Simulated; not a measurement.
A series of calculations on C$_{2}$H$_{2}$OS$_{2}$

**1. Relaxation**

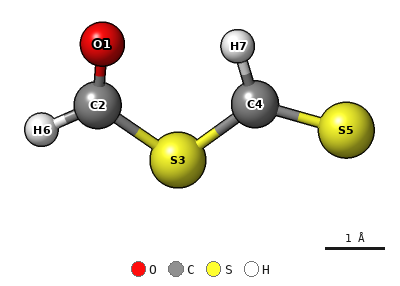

C2H2OS2, before the relaxation. The picture is a ball-and-stick view, seen at a tilt.

The run was meant to prepare an end point of a later path (torsion) calculation, from a guessed geometry; whether the relaxed structure still is that end point isn't judged here.

Theory: RKS B3LYP-D4/def2-SVP.

Input file:
```yaml
crystal:
  periodic: [false, false, false]
  atoms:
    - { symbol: O, position_ang: [-1.4166, -0.9305, 0.3543] }
    - { symbol: C, position_ang: [-0.6127, -0.5476, 1.1475] }
    - { symbol: S, position_ang: [0.7973, 0.3571, 0.7065] }
    - { symbol: C, position_ang: [0.6445, 0.494, -1.0169] }
    - { symbol: S, position_ang: [1.6028, 1.3831, -1.9944] }
    - { symbol: H, position_ang: [-0.6997, -0.7755, 2.2174] }
    - { symbol: H, position_ang: [-0.2542, -0.0486, -1.46] }
basis:
  gaussian: { orbitals: def2-SVP }
hamiltonian:
  xc: b3lyp
  dispersion: d4
relax:
  f_tol: 0.015
  max_steps: 40
output:
  orbitals: {}
```

Run as
```bash
dft run input.yaml --threads 1 --pin off --max-ram 2048MiB --backend cpu --events-out ev --progress --plain --runs-dir out
```

Question: Predict the outcome.

Answer: After 4 accepted moves (5 points after the start) the energy has fallen by 14.5 kJ/mol. The largest force component goes from 1.6 to 0.0095 eV/Å. The line search rejected the trial step at point 1 of the run, counted from 0. The largest move after the best rigid fit is that of H7, 0.089 Å. By element the largest moves are H 0.089 Å, O 0.076 Å, S 0.071 Å, C 0.052 Å. Near-neighbour distances that change, for instance: C2–S3 1.732 → 1.809 Å, C4–H7 1.139 → 1.102 Å, S3–C4 1.736 → 1.759 Å, C2–H6 1.097 → 1.115 Å. Bond angles that change, for instance: S3–C2–H6 114.9° → 110.1°, S5–C4–H7 119.3° → 124.0°, S3–C4–H7 114.7° → 111.6°.

Final geometry:

```xyz
7

O    -1.4463   -1.0000    0.3437
C    -0.6371   -0.5848    1.1215
S     0.8145    0.4112    0.7071
C     0.6289    0.5352   -1.0381
S     1.6488    1.3314   -2.0123
H    -0.6779   -0.7639    2.2213
H    -0.2694    0.0029   -1.3889
```

The end point in the same view:

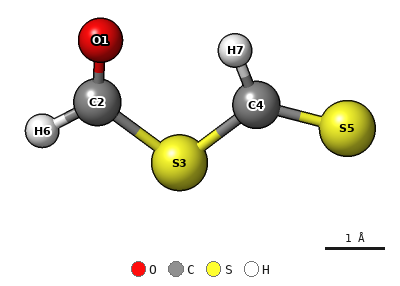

**2. Relaxation**

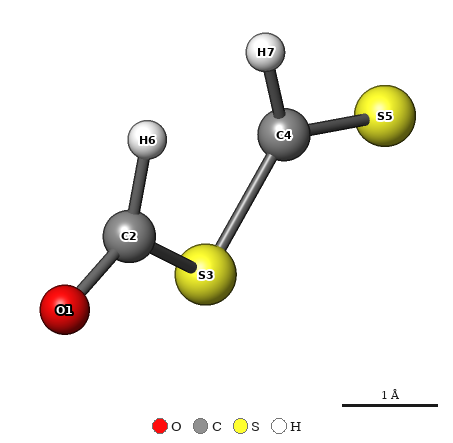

This is the input geometry for a relaxation of C2H2OS2. Style: ball-and-stick. Shown from a free direction.

The run was meant to prepare an end point of a later path (torsion) calculation, from a guessed geometry; whether the relaxed structure still is that end point isn't judged here.

Theory: RKS B3LYP-D4/def2-SVP.

Input
```yaml
crystal:
  periodic: [false, false, false]
  atoms:
    - { symbol: O, position_ang: [-1.4166, -0.9305, 0.3543] }
    - { symbol: C, position_ang: [-0.6127, -0.5476, 1.1475] }
    - { symbol: S, position_ang: [0.7973, 0.3571, 0.7065] }
    - { symbol: C, position_ang: [1.5782, 0.62321, 2.23345] }
    - { symbol: S, position_ang: [3.05049, 1.29365, 2.45075] }
    - { symbol: H, position_ang: [-0.6997, -0.7755, 2.2174] }
    - { symbol: H, position_ang: [1.00853, 0.22365, 3.13581] }
basis:
  gaussian: { orbitals: def2-SVP }
hamiltonian:
  xc: b3lyp
  dispersion: d4
relax:
  f_tol: 0.015
  max_steps: 40
```

Launched with:
```bash
dft run input.yaml --threads 1 --pin off --max-ram 2048MiB --backend cpu --events-out ev --progress --plain --runs-dir out
```

Predict the outcome.

Answer. Over 5 accepted moves (6 points after the start) the energy falls by 0.112 eV. The largest force component goes from 1.4 to 0.0048 eV/Å. The line search rejected the trial step at point 1 of the run, counted from 0. The largest move after the best rigid fit is that of H7, 0.10 Å. Largest moves by element: H 0.10 Å, S 0.09 Å, C 0.04 Å, O 0.04 Å. Some distances before and after: C2–S3 1.732 → 1.813 Å, C4–H7 1.139 → 1.105 Å, C2–H6 1.097 → 1.119 Å, S3–C4 1.736 → 1.754 Å. Bond angles that change, for instance: C2–S3–C4 102.8° → 99.9°, S5–C4–H7 119.3° → 122.1°, S3–C2–H6 114.9° → 112.2°. Cost: 29 s on 1 thread of Arm Neoverse V1, with other jobs on the host, peak memory 0.27 GiB.

The structure at the end:

```xyz
7

O    -1.4524   -0.9321    0.3771
C    -0.6305   -0.5548    1.1535
S     0.8627    0.3484    0.6620
C     1.6013    0.5872    2.2348
S     3.0042    1.3524    2.5002
H    -0.6843   -0.7118    2.2604
H     1.0045    0.1547    3.0577
```

After the run, drawn alike:

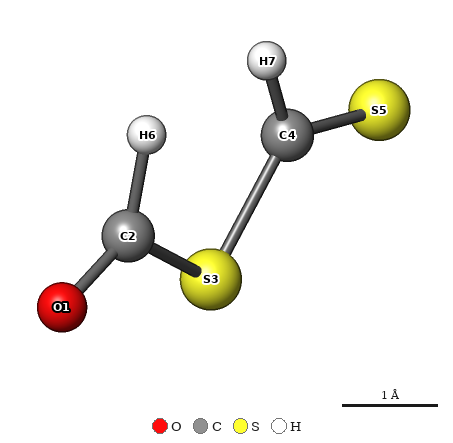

**3. Path**

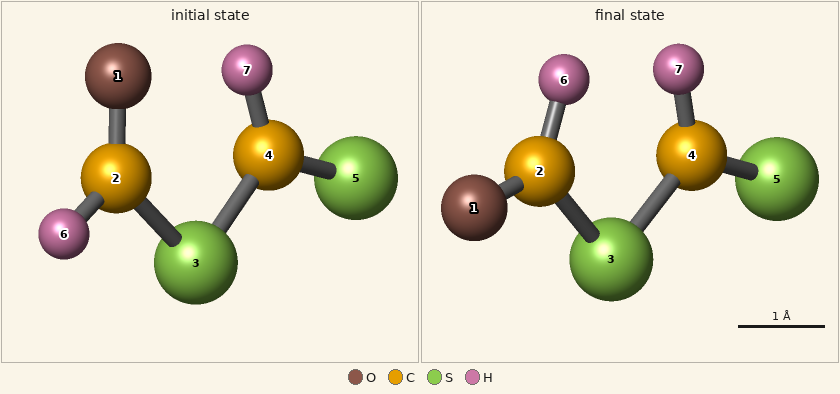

The two relaxed end points of a path for C$_{2}$H$_{2}$OS$_{2}$. A ball-and-stick model, seen from a free direction.

The calculation used RKS B3LYP-D4/def2-SVP.

Input
```yaml
crystal:
  periodic: [false, false, false]
  atoms:
    - { symbol: O, position_ang: [-1.446255, -1.000106, 0.34377] }
    - { symbol: C, position_ang: [-0.637176, -0.584595, 1.121618] }
    - { symbol: S, position_ang: [0.814328, 0.411491, 0.707107] }
    - { symbol: C, position_ang: [0.628934, 0.535071, -1.03821] }
    - { symbol: S, position_ang: [1.648855, 1.331106, -2.012427] }
    - { symbol: H, position_ang: [-0.678019, -0.763505, 2.221443] }
    - { symbol: H, position_ang: [-0.269267, 0.00254, -1.388901] }
basis:
  gaussian: { orbitals: def2-SVP }
hamiltonian:
  xc: b3lyp
  dispersion: d4
neb:
  order_check: false
  images: 5
  f_tol: 0.03
  max_iterations: 60
  initial_path: idpp
  final_atoms:
    - { symbol: O, position_ang: [-0.94768972, -0.93938029, 2.22204213] }
    - { symbol: C, position_ang: [-0.6523097, -0.59444375, 1.11998915] }
    - { symbol: S, position_ang: [0.81412932, 0.40499538, 0.74930629] }
    - { symbol: C, position_ang: [0.65165826, 0.54350242, -0.99165492] }
    - { symbol: S, position_ang: [1.67380337, 1.34009137, -1.96359775] }
    - { symbol: H, position_ang: [-1.23755769, -0.84394256, 0.19912365] }
    - { symbol: H, position_ang: [-0.24063384, 0.02117943, -1.38080855] }
```

Command:
```bash
dft run input.yaml --threads 1 --pin off --max-ram 2048MiB --backend cpu --events-out ev --progress --plain --runs-dir out
```

Predict the minimum-energy path and its barrier.

The highest point, image 3, lies 46.7 kJ/mol above the start and 36.7 kJ/mol above the end; the end is at +10.0 kJ/mol relative to the start. The motion is a rotation about the C2–S3 bond by about 180°. No bond forms or breaks between the ends. Among the angles between lasting bonds that change up to the highest image: S3–C2–H6 110.1° → 112.7°, O1–C2–S3 125.8° → 123.3°. The band converged in 13 iterations. The largest component of the band force went from 1.1 to 0.016 eV/Å. The climbing image converged on the top of the path. Its vibrational analysis gives one imaginary mode (197i cm⁻¹), as a transition state must have.

Energies of the converged images:

```
image  path (Å)  E (kJ/mol)
    0      0.00         0.0
    1      0.60        11.0
    2      1.20        34.9
    3      1.80        46.7
    4      2.41        36.3
    5      3.02        18.2
    6      3.64        10.0
```

The geometry at the top of the path:

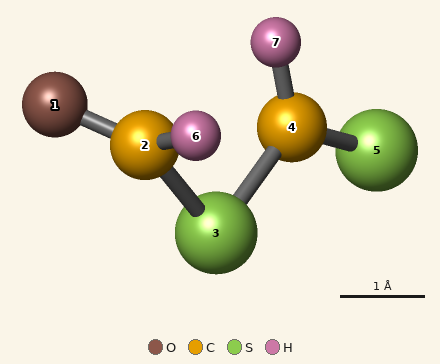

The run took 3.9 min on 1 thread of Arm Neoverse V1, with other jobs on the host, peak memory 0.27 GiB.
